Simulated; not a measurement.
# Doped leads and a thin layer: GaN/AlN

How does the resistance of GaN/AlN depend on the carrier density? The lead is GaN wurtzite(0001) and the layer set into it AlN wurtzite(0001), on a common net of side 3.13 Å (-2.8 % and +0.0 % against typed lattice constants near PBE's). Layer spacings come from each crystal relaxed along the normal on that net, and the joins take bond lengths estimated from both crystals. The first steps treat the bulk crystals alone. LDA has lattice constants of its own, so the true strain differs.

Method: LDA DFT, plane waves, PAW files, in the first sound run; inputs show where later runs differ.

### Step 1. Starting point

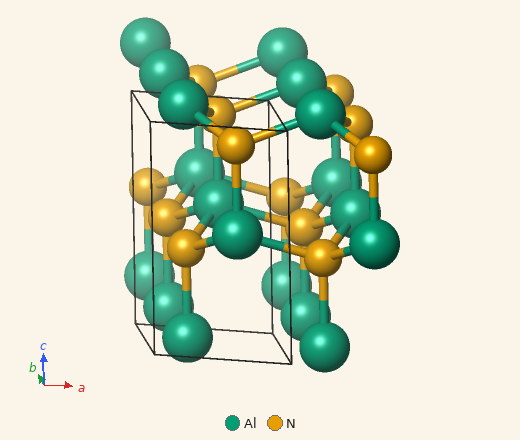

The starting structure, seen slightly off an axis (aluminium teal, nitrogen orange). 2×3×1 cells are drawn. Some periodic images of atoms are drawn too.

### Step 2. Relaxing along the normal, strain 0, crystal AlN wurtzite(0001)

The crystal is held to the common net and relaxed along the normal.

input.yaml

```yaml
crystal:
  lattice:
    - [3.13, 0.0, 0.0]
    - [-1.565, 2.7106595138, 0.0]
    - [0.0, 0.0, 5.02]
  atoms:
    - { symbol: Al, position: [0.3333333333, 0.6666666667, 0.0] }
    - { symbol: "N", position: [0.3333333333, 0.6666666667, 0.382] }
    - { symbol: Al, position: [0.6666666667, 0.3333333333, 0.5] }
    - { symbol: "N", position: [0.6666666667, 0.3333333333, 0.882] }
kpoints:
  mp_grid: { grid: [8, 8, 6] }
scf:
  occupations: { method: fixed }
  max_iter: 120
hamiltonian:
  xc: lda
output: {}
relax:
  f_tol: 0.01
  max_steps: 40
  cell: { fix: [a, b, angles] }
```

Launch:

```sh
$ dft run input.yaml --threads 4 --pin off --max-ram 16384MiB --backend cpu --events-out ev --progress --plain --runs-dir out
```

Numbers of over 12 decimals in the logs are rounded to 6 here.

The log of the run:

```text
Engine: dft, aarch64-unknown-linux-gnu
Pseudopotentials: kind: paw
Pseudopotential: Al, paw, valence charge 3, recommended cutoff 420 eV (normal), Al.paw
Pseudopotential: N, paw, valence charge 5, recommended cutoff 420 eV (normal), N.paw
Functional definition: SPW92
  exchange = slater_x
  correlation = pw_c
Crystal: 4 atoms, lattice volume = 42.592 Å³
Basis set: ecut = 420 eV, 833 PW (Γ)
Bands: 12, of which v1, the nominal top of the filled ones, is band 8 counted from 1 (7 counted from 0)
Symmetry: 12 space group operations
Space group: P63mc (ITA 186), of the structure as read, at distance tolerance 3.5e-5 Å
k-points: 40 of 384 (time reversal used)
Non-local potential: Al, projectors of the file, l = 0: 2, l = 1: 2, l = 2: 1
Non-local potential: N, projectors of the file, l = 0: 2, l = 1: 2, l = 2: 1
PAW form: soft (Blöchl's): semilocal exchange-correlation on the pseudo side does not see the compensation charge
PAW frozen core: Al, regenerated for the run's functional, and the local potential with it (the file was generated under x = pbe(κ = 0.804, μ = 0.219515), c = pbe(β = 0.066725))
PAW frozen core: N, regenerated for the run's functional, and the local potential with it (the file was generated under x = pbe(κ = 0.804, μ = 0.219515), c = pbe(β = 0.066725))
PAW one-centre angular grid: Al, 110 points (default); XC on 64 Gauss nodes
PAW one-centre angular grid: N, 110 points (default); XC on 64 Gauss nodes
Initial density: superposition of atomic densities (neutral atoms: chi_scale 0, normalization atom), corrected by the library's trained network
Initial wavefunctions: pseudopotential atomic-orbital guess
Functional: x = slater, c = lda
SCF iter   1: F=—  HF=-1779.680979 eV  |F-HF|=—  |Δ(HF+E_count)|=         —  Δρ=9.23e-3  dr2=4.22e-2  ethr=1.77e-3  ⟨swp⟩=4.9  Hψ=2661  notcnv=0  defer=71
preconditioner: auto → none  [insulator: Δε(μ)=3.973 eV  Ē_g=12.752 eV  n_scr=2 (ndim 8)  ℏωp=22.8 eV  f_vac=0.000  ε∞_Penn≈4.2]
SCF iter   2: F=—  HF=-1779.670379 eV  |F-HF|=—  |Δ(HF+E_count)|=   1.06e-2  Δρ=5.14e-3  dr2=6.62e-3  ethr=2.64e-4  ⟨swp⟩=2.5  Hψ=1132  notcnv=0  defer=80
SCF iter   3: F=—  HF=-1779.668263 eV  |F-HF|=—  |Δ(HF+E_count)|=   2.12e-3  Δρ=1.47e-3  dr2=3.93e-4  ethr=4.14e-5  ⟨swp⟩=2.0  Hψ=803  notcnv=0  defer=80
SCF iter   4: F=—  HF=-1779.668078 eV  |F-HF|=—  |Δ(HF+E_count)|=   1.85e-4  Δρ=1.14e-4  dr2=2.20e-6  ethr=2.46e-6  ⟨swp⟩=2.7  Hψ=834  notcnv=0  defer=80
SCF iter   5: F=—  HF=-1779.668078 eV  |F-HF|=—  |Δ(HF+E_count)|=   3.50e-7  Δρ=7.08e-6  dr2=8.15e-9  ethr=1.37e-8  ⟨swp⟩=2.0  Hψ=800  notcnv=0  defer=2
SCF iter   6: F=-1779.668078 eV  HF=-1779.668078 eV  |F-HF|=4.50e-11  |Δ(HF+E_count)|=   1.86e-9  Δρ=7.55e-7  dr2=1.24e-10  ethr=5.10e-11  ⟨swp⟩=1.6  Hψ=1442  notcnv=0
SCF 1 converged in 6 iterations: F = -1779.668078 eV  dr2 = 1.24e-10
  greatest PAW one-centre occupation: 0.779 electrons in one spin orbital (limit 2), on the N atom at site 3 (counted from 0), in its partial waves of l = 0
relax step   1: F+E_penalty+E_count = -1779.66807810 eV  Δ(F+E_penalty+E_count) = +0.000e0 eV  max|allowed force component| = 3.837e-2 eV/Å  Δτ_max = 0.0000 Å  P = -8.136 GPa  Ω = 42.592 Å³  fix = [a, b, alpha, beta, gamma]  reactions: a -8.059, b -8.059 GPa  (6 SCF iters, dr2 threshold 1.00e-7 eV, accepted)
Crystal: 4 atoms, lattice volume = 42.006 Å³
Initial density: handed on by an earlier stage of this run
Initial wavefunctions: those handed on with the density
iter 1 solved again at ethr=3.43e-5 eV; its pass at ethr=3.10e-3 eV (dr2=5.49e-3 eV) is discarded
SCF iter   1: F=—  HF=-1779.692844 eV  |F-HF|=—  |Δ(HF+E_count)|=         —  Δρ=3.52e-3  dr2=5.62e-3  ethr=3.43e-5  ⟨swp⟩=1.1  Hψ=2838  notcnv=0  defer=33
automatic band count: iteration 1 solves 11 bands in place of 12: the levels show a gap, and the empty bands left out lie too high to hold charge; the band table lists the bands solved (type scf.n_extra_bands for more)
preconditioner: auto → none  [insulator: Δε(μ)=4.139 eV  Ē_g=12.359 eV  n_scr=8 (ndim 8)  ℏωp=22.9 eV  f_vac=0.000  ε∞_Penn≈4.4]
SCF iter   2: F=—  HF=-1779.691327 eV  |F-HF|=—  |Δ(HF+E_count)|=   1.52e-3  Δρ=1.71e-3  dr2=8.88e-4  ethr=3.43e-5  ⟨swp⟩=2.0  Hψ=805  notcnv=0  defer=40
SCF iter   3: F=—  HF=-1779.691052 eV  |F-HF|=—  |Δ(HF+E_count)|=   2.75e-4  Δρ=4.57e-4  dr2=6.36e-5  ethr=5.55e-6  ⟨swp⟩=2.0  Hψ=758  notcnv=0  defer=40
SCF iter   4: F=—  HF=-1779.691024 eV  |F-HF|=—  |Δ(HF+E_count)|=   2.85e-5  Δρ=5.44e-5  dr2=5.86e-7  ethr=3.97e-7  ⟨swp⟩=2.0  Hψ=760  notcnv=0  defer=1
SCF iter   5: F=-1779.691023 eV  HF=-1779.691023 eV  |F-HF|=7.62e-10  |Δ(HF+E_count)|=   8.35e-8  Δρ=2.89e-6  dr2=1.56e-9  ethr=2.50e-9  ⟨swp⟩=4.0  Hψ=1400  notcnv=0
SCF 2 converged in 5 iterations: F = -1779.691023 eV  dr2 = 1.56e-9
  greatest PAW one-centre occupation: 0.780 electrons in one spin orbital (limit 2), on the N atom at site 3 (counted from 0), in its partial waves of l = 0
relax step   2: F+E_penalty+E_count = -1779.69102342 eV  Δ(F+E_penalty+E_count) = -2.295e-2 eV  max|allowed force component| = 3.150e-2 eV/Å  Δτ_max = 0.0062 Å  P = -5.679 GPa  Ω = 42.006 Å³  energy of the carried Pulay correction = +2.401e-3 eV  fix = [a, b, alpha, beta, gamma]  reactions: a -6.809, b -6.809 GPa  (5 SCF iters, dr2 threshold 4.00e-7 eV, accepted)
Crystal: 4 atoms, lattice volume = 41.616 Å³
Basis set: ecut = 420 eV, 797 PW (Γ)
iter 1 solved again at ethr=1.53e-5 eV; its pass at ethr=3.10e-3 eV (dr2=2.45e-3 eV) is discarded
SCF iter   1: F=—  HF=-1779.697399 eV  |F-HF|=—  |Δ(HF+E_count)|=         —  Δρ=2.40e-3  dr2=2.55e-3  ethr=1.53e-5  ⟨swp⟩=1.2  Hψ=2762  notcnv=0  defer=39
automatic band count: iteration 1 solves 11 bands in place of 12: the levels show a gap, and the empty bands left out lie too high to hold charge; the band table lists the bands solved (type scf.n_extra_bands for more)
preconditioner: auto → none  [insulator: Δε(μ)=4.162 eV  Ē_g=12.423 eV  n_scr=8 (ndim 8)  ℏωp=23.0 eV  f_vac=0.000  ε∞_Penn≈4.4]
SCF iter   2: F=—  HF=-1779.696694 eV  |F-HF|=—  |Δ(HF+E_count)|=   7.05e-4  Δρ=1.15e-3  dr2=3.91e-4  ethr=1.53e-5  ⟨swp⟩=2.0  Hψ=809  notcnv=0  defer=40
SCF iter   3: F=—  HF=-1779.696573 eV  |F-HF|=—  |Δ(HF+E_count)|=   1.21e-4  Δρ=3.08e-4  dr2=2.85e-5  ethr=2.44e-6  ⟨swp⟩=2.0  Hψ=742  notcnv=0  defer=39
SCF iter   4: F=-1779.696560 eV  HF=-1779.696560 eV  |F-HF|=6.85e-8  |Δ(HF+E_count)|=   1.30e-5  Δρ=3.76e-5  dr2=2.79e-7  ethr=2.50e-9  ⟨swp⟩=3.0  Hψ=1889  notcnv=0
SCF 3 converged in 4 iterations: F = -1779.696560 eV  dr2 = 2.79e-7
  greatest PAW one-centre occupation: 0.781 electrons in one spin orbital (limit 2), on the N atom at site 3 (counted from 0), in its partial waves of l = 0
relax step   3: F+E_penalty+E_count = -1779.69655990 eV  Δ(F+E_penalty+E_count) = -5.536e-3 eV  max|allowed force component| = 1.140e-3 eV/Å  Δτ_max = 0.0035 Å  P = -3.965 GPa  Ω = 41.616 Å³  energy of the carried Pulay correction = +4.014e-3 eV  fix = [a, b, alpha, beta, gamma]  reactions: a -5.955, b -5.955 GPa  (4 SCF iters, dr2 threshold 4.00e-7 eV, accepted)
[...]
relax step   4: F+E_penalty+E_count = -1779.69334067 eV  Δ(F+E_penalty+E_count) = +3.219e-3 eV  max|allowed force component| = 1.261e-3 eV/Å  Δτ_max = 0.0000 Å  P = -4.101 GPa  Ω = 41.616 Å³  fix = [a, b, alpha, beta, gamma]  reactions: a -6.037, b -6.037 GPa  stress off target by 2.30e-1 GPa on what of the cell is left free  SCF on the basis re-selected at this cell (its energy is not comparable with the rows above)  (5 SCF iters)
[...]
relax step   5: F+E_penalty+E_count = -1779.69347935 eV  Δ(F+E_penalty+E_count) = -1.387e-4 eV  max|allowed force component| = 2.285e-3 eV/Å  Δτ_max = 0.0003 Å  P = -3.974 GPa  Ω = 41.587 Å³  energy of the carried Pulay correction = +1.168e-4 eV  fix = [a, b, alpha, beta, gamma]  reactions: a -5.967, b -5.967 GPa  (4 SCF iters, dr2 threshold 1.32e-7 eV, accepted)
iter 1 solved again at ethr=3.96e-9 eV; its pass at ethr=3.10e-3 eV (dr2=6.33e-7 eV) is discarded
SCF iter   1: F=—  HF=-1779.693358 eV  |F-HF|=—  |Δ(HF+E_count)|=         —  Δρ=7.15e-6  dr2=4.14e-9  ethr=3.96e-9  ⟨swp⟩=3.1  Hψ=4132  notcnv=0  defer=80
preconditioner: auto → none  [insulator: Δε(μ)=4.136 eV  Ē_g=12.999 eV  n_scr=8 (ndim 8)  ℏωp=23.0 eV  f_vac=0.000  ε∞_Penn≈4.1]
SCF iter   2: F=—  HF=-1779.693358 eV  |F-HF|=—  |Δ(HF+E_count)|=  7.09e-10  Δρ=3.32e-6  dr2=1.05e-9  ethr=2.59e-11  ⟨swp⟩=2.5  Hψ=813  notcnv=0  defer=80
SCF iter   3: F=—  HF=-1779.693358 eV  |F-HF|=—  |Δ(HF+E_count)|=  4.68e-10  Δρ=1.32e-6  dr2=4.90e-10  ethr=6.53e-12  ⟨swp⟩=2.1  Hψ=723  notcnv=0  defer=80
SCF iter   4: F=-1779.693358 eV  HF=-1779.693358 eV  |F-HF|=1.14e-12  |Δ(HF+E_count)|=  1.28e-10  Δρ=1.15e-7  dr2=1.31e-12  ethr=1.00e-12  ⟨swp⟩=3.0  Hψ=1791  notcnv=0
SCF 6 converged in 4 iterations: F = -1779.693358 eV  dr2 = 1.31e-12
relax step   6: F+E_penalty+E_count = -1779.69335761 eV  Δ(F+E_penalty+E_count) = +1.217e-4 eV  max|allowed force component| = 2.266e-3 eV/Å  Δτ_max = 0.0000 Å  P = -3.976 GPa  Ω = 41.587 Å³  fix = [a, b, alpha, beta, gamma]  reactions: a -5.968, b -5.968 GPa  stress off target by 7.49e-3 GPa on what of the cell is left free  SCF on the basis re-selected at this cell (its energy is not comparable with the rows above)  (4 SCF iters)
basis re-selected at this cell: Δ(F+E_penalty+E_count) = +1.217e-4 eV, ΔP = -0.002 GPa vs the last step (what re-selecting the basis moved, of the pressure what is left beyond the Pulay correction that the steps carried, after the strain that the cell walked since its last selection, with what the two solves' SCF thresholds leave and, on support functions, any second-order correction that the steps lacked; it is no m [...]
SCF converged after 4 iterations
Free energy (F): -1779.693358 eV
Harris-Foulkes:  -1779.693358 eV  (|F-HF|=1.14e-12)
Internal energy: -1779.693358 eV  (E = F + TS)
E sigma→0 (E₀):  -1779.693358 eV
Fermi energy:    7.041457 eV
--- Per-component energies (eV) ---
  E_band       = 27.040746
  E_kinetic    = 317.894623
  E_local      = -448.681844  (includes V_loc(G=0)·N_el)
  E_nonlocal   = 114.840488
  E_hartree    = 153.705089
  E_xc         = -201.187032
  E_vxc        = -215.178107  (∫ρ·V_xc dr)
  E_paw        = -1123.912247  (= ΣΔE_a)
  E_vpaw       = -49.244777  (= ΣTr[D̂ρ^β])
  E_aug_tail   = 0.000182  (compensation charges beyond the density's cutoff)
  E_ewald      = -592.624137
  E_core_change = 0.271521  (= ΣΔE_core)
  E_smearing   = -0.000000  (= −TS)
  E_closure    = -0.000000  (closes the sum)
  Σ components = -1779.693358   (vs F -1779.693358, Δ=0.00e0)
--- Forces (eV/Å), atoms counted from 1 ---
  atom   1  Al    -0.00000000    -0.00000000    -0.00226429
  atom   2  N      0.00000000    -0.00000000     0.00226699
  atom   3  Al    -0.00000000     0.00000000    -0.00226429
  atom   4  N     -0.00000000     0.00000000     0.00226699
  max |Σ_I F_I| component: 5.40e-6 eV/Å
--- Stress (GPa, compression-positive) ---
       -5.967770       0.000000      -0.000000
       -0.000000      -5.967770      -0.000000
       -0.000000      -0.000000       0.007489
  P = ⅓ Tr σ = -3.9760 GPa (-39.760 kbar)
--- Relaxed structure (4 steps of the walk, 4 accepted, 2 SCFs on fresh bases) ---
  F+E_penalty+E_count = -1779.69335761 eV   max|allowed force component| = 2.266e-3 eV/Å   (the final SCF, on the basis selected at the relaxed cell)
  cell:  # Å, volume = 41.5874 Å³
    - [3.130000, 0, 0]
    - [-1.565000, 2.710660, 0]
    - [0, 0, 4.901651]
  atoms:
    - { symbol: Al, position: [0.333333, 0.666667, -0.00200456] }
    - { symbol: N, position: [0.333333, 0.666667, 0.384005] }
    - { symbol: Al, position: [0.666667, 0.333333, 0.497995] }
    - { symbol: N, position: [0.666667, 0.333333, 0.884005] }
```

It took 2.4 s on 4 threads of Arm Neoverse V2, shared host; peak memory 0.31 GiB.

Step by step:

| step | energy less that of the first step (eV) | largest force component (eV/Å) | pressure (GPa) | volume (Å³) |
| --- | --- | --- | --- | --- |
| 1 | 0.0000 | 0.0384 | -8.14 | 42.59 |
| 2 | -0.0229 | 0.0315 | -5.68 | 42.01 |
| 3 | -0.0285 | 0.0011 | -3.96 | 41.62 |
| 4* | -0.0253 | 0.0013 | -4.10 | 41.62 |
| 5 | -0.0254 | 0.0023 | -3.97 | 41.59 |
| 6* | -0.0253 | 0.0023 | -3.98 | 41.59 |

Relaxation steps marked * repeat the geometry before them on a plane-wave basis chosen anew for their cell, so energy and pressure can jump there.

The run keeps the 12 symmetry operations that it works with, so distortions that break them were not tested.

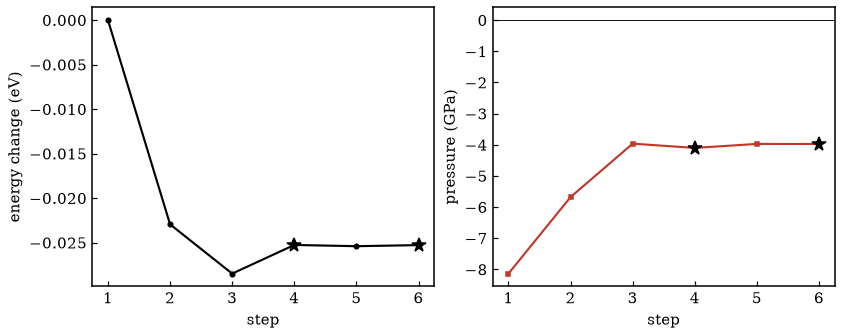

Energy and pressure along the relaxation. Stars mark steps on a basis chosen anew.

| conventional cell, symmetrised | before | after | change |
| --- | --- | --- | --- |
| a (Å) | 3.130 | 3.130 | -0.0 % |
| b (Å) | 3.130 | 3.130 | -0.0 % |
| c (Å) | 5.020 | 4.902 | -2.4 % |
| volume (Å³/atom) | 10.65 | 10.40 | -2.4 % |

The relaxed structure:

```xyz
4
Lattice="3.1300 0.0000 0.0000 -1.5650 2.7107 0.0000 0.0000 0.0000 4.9017" Properties=species:S:1:pos:R:3 pbc="T T T"
Al    0.0000    1.8071   -0.0098
N     0.0000    1.8071    1.8823
Al    1.5650    0.9036    2.4410
N     1.5650    0.9036    4.3331
```

This step gave:

```
free energy  : -1779.6934 eV
Fermi energy : 7.041 eV
pressure     : -3.976 GPa
```

The relaxation ends with a largest force component of 0.0023 eV/Å.

### Step 3. Band edges, strain 0, crystal AlN wurtzite(0001)

The band edges of this cell are searched, off the mesh as well.

input.yaml

```yaml
crystal:
  lattice:
    - [3.13, 0.0, 0.0]
    - [-1.565, 2.7106595138, 0.0]
    - [0.0, 0.0, 4.9016513805]
  atoms:
    - { symbol: Al, position: [0.3333333333, 0.6666666667, -0.0020045608] }
    - { symbol: "N", position: [0.3333333333, 0.6666666667, 0.3840045608] }
    - { symbol: Al, position: [0.6666666667, 0.3333333333, 0.4979954392] }
    - { symbol: "N", position: [0.6666666667, 0.3333333333, 0.8840045608] }
kpoints:
  mp_grid: { grid: [12, 12, 6] }
  band_path: { path: [VBM, CBM], npoints: 24 }
scf:
  occupations: { method: fixed }
  max_iter: 120
hamiltonian:
  xc: lda
output:
  eigenvalues: true
checkpoint:
  write: AlN.run
  compress: false
  write_wavefunctions: false
```

The log of the run:

```text
[...]
Crystal: 4 atoms, lattice volume = 41.587 Å³
Basis set: ecut = 420 eV, 797 PW (Γ)
Bands: 12, of which v1, the nominal top of the filled ones, is band 8 counted from 1 (7 counted from 0)
Symmetry: 12 space group operations
[...]
k-points: 76 of 864 (time reversal used)
[...]
SCF iter   1: F=—  HF=-1779.706106 eV  |F-HF|=—  |Δ(HF+E_count)|=         —  Δρ=9.26e-3  dr2=4.10e-2  ethr=1.77e-3  ⟨swp⟩=4.9  Hψ=5076  notcnv=0  defer=140
[...]
SCF iter   6: F=-1779.693424 eV  HF=-1779.693424 eV  |F-HF|=4.55e-12  |Δ(HF+E_count)|=   1.57e-9  Δρ=5.11e-7  dr2=4.65e-11  ethr=4.13e-11  ⟨swp⟩=3.0  Hψ=4650  notcnv=0
SCF 1 converged in 6 iterations: F = -1779.693424 eV  dr2 = 4.65e-11
[...]
NSCF: frozen V_eff on 28 k-points
[...]
SCF converged after 6 iterations
Free energy (F): -1779.693424 eV
[...]
Internal energy: -1779.693424 eV  (E = F + TS)
E sigma→0 (E₀):  -1779.693424 eV
Fermi energy:    7.041411 eV
[...]
--- Band table (eV; the first three rows and the last of 76) ---
  k-point 0: bands = [... 4 lower, 5.9207, 6.6396, 6.6396, 7.0414, 11.1772, 13.2936, 17.5712, 17.6833]
  k-point 1: bands = [... 4 lower, 5.9657, 6.4410, 6.5883, 6.5883, 11.6536, 13.3821, 17.3790, 17.6479]
  k-point 2: bands = [... 4 lower, 6.0920, 6.0920, 6.4513, 6.4513, 12.5625, 13.5138, 17.0586, 17.6980]
  k-point 75: bands = [... 4 lower, 2.9940, 2.9940, 6.2079, 6.2079, 14.3195, 14.3195, 14.7248, 14.7248]
```

It took 1.7 s on 4 threads; peak memory 0.33 GiB.

This step gave:

```
gap on the k-mesh   : 4.136 eV
gap on path         : 4.136 eV, by band count; negative where bands overlap
edge places on path : 0, 0 1/A along the path
```

Levels at VBM (eV): -6.11, -1.12, -1.12, -0.40, -0.40, 0.00, 4.14, 6.25.

The searched edges give 4.14 eV, as on the mesh.

(Continued in part 2 of 4.)

[Logs are printed without paths, hosts, clocks, repeated set-up lines and the standing remarks that a program may print on its own settings, such as how far it seeks lower states.]

[Hosts, paths, dates, database ids (printed as entryN), source tags and the programs' standing remarks are cut or masked in the printed files.]
